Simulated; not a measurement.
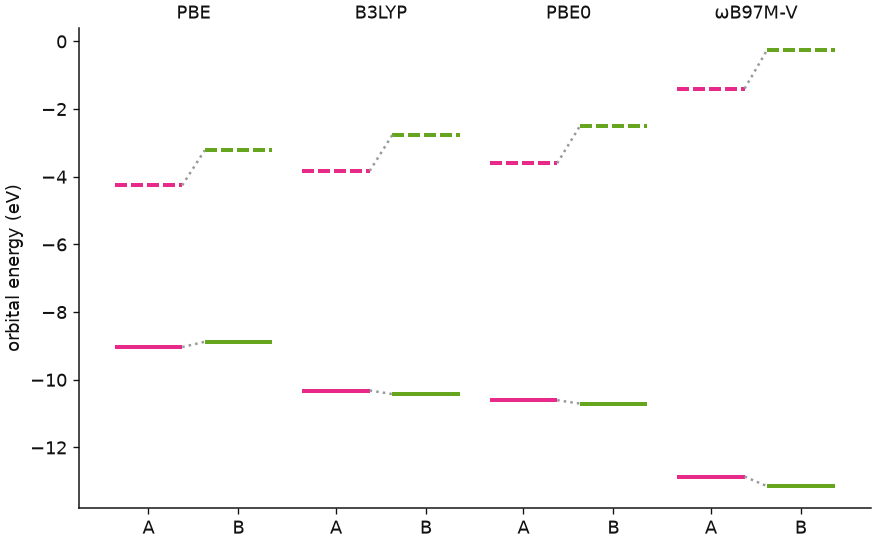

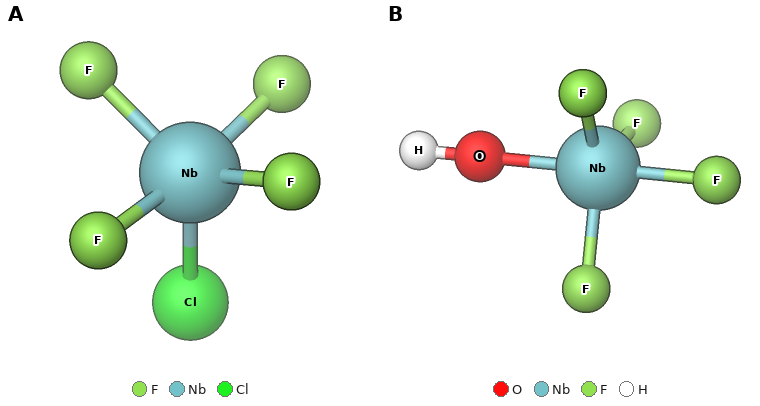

One change: A, NbClF₄ (SMILES [F][Nb]([F])([F])([F])[Cl]), becomes B, NbHOF₄ (SMILES [OH][Nb]([F])([F])([F])[F]). Cl on Nb is replaced by OH. HOMO (solid) and LUMO (dashed) computed in def2-TZVPP at PBE0-D4/def2-TZVP geometries, both minima by their frequencies, gas phase.

What does the change do to HOMO and LUMO?

Answer. PBE: the HOMO rises by 0.16 eV, the LUMO rises by 1.04 eV, and the separation goes from 4.78 to 5.66 eV. B3LYP: the HOMO falls by 0.10 eV, the LUMO rises by 1.06 eV, and the separation goes from 6.49 to 7.65 eV. PBE0: the HOMO falls by 0.10 eV, the LUMO rises by 1.09 eV, and the separation goes from 7.00 to 8.19 eV. ωB97M-V: the HOMO falls by 0.28 eV, the LUMO rises by 1.14 eV, and the separation goes from 11.47 to 12.89 eV.

Do the functionals agree on the effect?

Answer. Not on every direction; the HOMO shift lies between −0.28 and 0.16 eV and the LUMO shift between 1.04 and 1.14 eV, while the separations themselves differ by up to 7.2 eV between functionals.

Note: core potentials past krypton.
